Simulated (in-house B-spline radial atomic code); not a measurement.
System: the neutral oganesson atom, configuration [Rn] 5f14 6d10 7s2 7p6. The calculation used an in-house B-spline radial code at this level: Dirac-Hartree-Fock, average of configuration, Fermi nucleus, basis-set limit. One electron is taken from each of the shells shown in turn, and the ion is relaxed; bars are coloured by l. Wanted, and plotted below: the relaxation energy, Koopmans' value −ε less the difference of self-consistent energies, as a share of −ε.

Among the shells shown the largest bar is that of 6d5/2. 1s: −ε = 222.7 keV, relaxed 222.6 keV, relaxation 142.8 eV (0.064 %); 2s: −ε = 46.77 keV, relaxed 46.69 keV, relaxation 83.2 eV (0.18 %); 2p1/2: −ε = 45.76 keV, relaxed 45.67 keV, relaxation 92.7 eV (0.20 %); 2p3/2: −ε = 30.98 keV, relaxed 30.90 keV, relaxation 76.9 eV (0.25 %); 3s: −ε = 12.82 keV, relaxed 12.77 keV, relaxation 49.2 eV (0.38 %); 3p1/2: −ε = 12.29 keV, relaxed 12.24 keV, relaxation 52.0 eV (0.42 %); 3p3/2: −ε = 8662 eV, relaxed 8619 eV, relaxation 43.7 eV (0.50 %); 3d3/2: −ε = 7800 eV, relaxed 7752 eV, relaxation 48.6 eV (0.62 %).

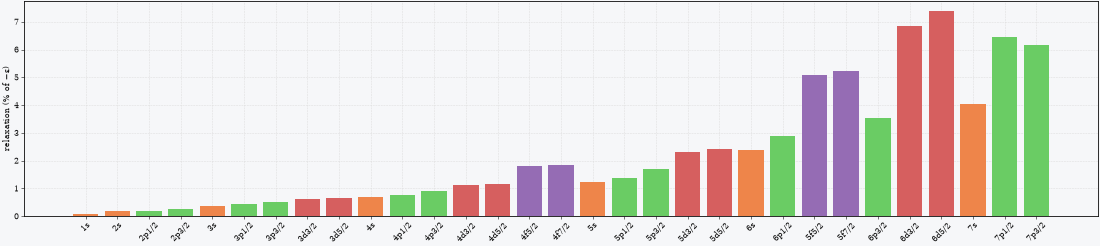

Time and hardware: 32 timed runs behind this took 2.9 to 3.4 s of wall time each (median 3 s), on one thread (processor not recorded).
